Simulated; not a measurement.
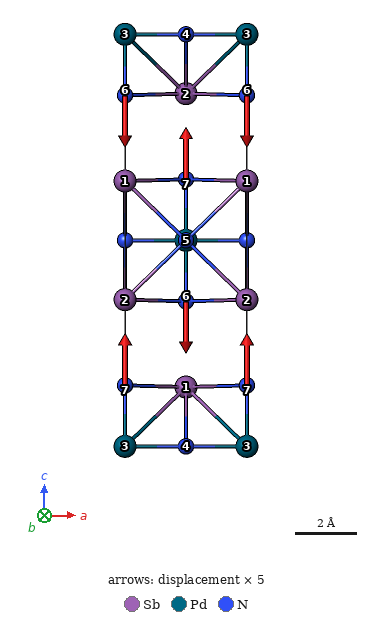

A relaxation of crystalline Sb₂PdN₄ (built on the K2MgH4-139 type type). The starting structure is drawn; red arrows show the displacements (the part carried along by the change of the cell is left out), magnified 5 times.

Style: ball-and-stick. Shown: the conventional cell (2 times the calculation's cell), along the b axis. Lengths and directions refer to the drawn axes.

The calculation used DFT, PBEsol, plane waves, PAW.

Input
```yaml
crystal:
  lattice:
    - [-2.02838824, 2.02838824, 6.85733104]
    - [2.02838824, -2.02838824, 6.85733104]
    - [2.02838824, 2.02838824, -6.85733104]
  atoms:
    - { symbol: Sb, position: [0.64391956, 0.64391956, 0.0] }
    - { symbol: Sb, position: [0.35608044, 0.35608044, 0.0] }
    - { symbol: Pd, position: [0.0, 0.0, 0.0] }
    - { symbol: "N", position: [0.0, 0.5, 0.5] }
    - { symbol: "N", position: [0.5, 0.0, 0.5] }
    - { symbol: "N", position: [0.85194696, 0.85194696, 0.0] }
    - { symbol: "N", position: [0.14805304, 0.14805304, 0.0] }
kpoints:
  mp_grid: { grid: [8, 8, 8] }
hamiltonian:
  xc: pbesol
scf:
  occupations: { method: fermi_dirac, width: 0.03 }
relax:
  f_tol: 0.01
  cell: {}
  max_steps: 120
```

Launched with:
```bash
dft run input.yaml --threads 4 --pin off --max-ram 4608MiB --backend cpu --events-out ev --progress --plain --runs-dir out
```

**Atoms of which element are displaced furthest, and by how much?**

Nitrogen: up to 0.35 Å, against 0.00 Å for antimony.

**What did the optimiser do to the structure, and how much energy did it gain?**

The largest moves relative to the cell, 0.35 Å, are those of N6 and N7. N6 goes along −c. Sb and Pd stay in place. The drawn cell changes as follows: a = b 4.057 → 3.918 Å (−3.4 %), c 13.715 → 11.471 Å (−16.4 %); the volume changes by −22.0 %. Some distances before and after: Sb1–N6 2.853 → 2.030 Å, Sb1–N4 2.830 → 2.565 Å, Sb1–Pd3 3.482 → 3.228 Å, Sb1–N7 2.869 → 2.799 Å. New near contacts form, among them: Sb1–N6 (2.85 → 2.03 Å), Sb2–N7 (2.85 → 2.03 Å). The space group stays I4/mmm (No. 139). After 9 accepted moves (11 points after the start) the energy has fallen by 2.776 eV per cell of the calculation. The largest force component goes from 1.1 to 0.0021 eV/Å. The pressure goes from −18.60 to −0.03 GPa. At 2 points the geometry stayed and the basis and grid were re-selected for the new cell (energy shift of 23.2 meV per cell of the calculation at most each time).

Time and hardware: the PBEsol relaxation behind this (7 atoms in its input) needed 45 s on 4 threads of Arm Neoverse V1, with a peak memory of 0.59 GiB. The host was shared, and the program was a development build.
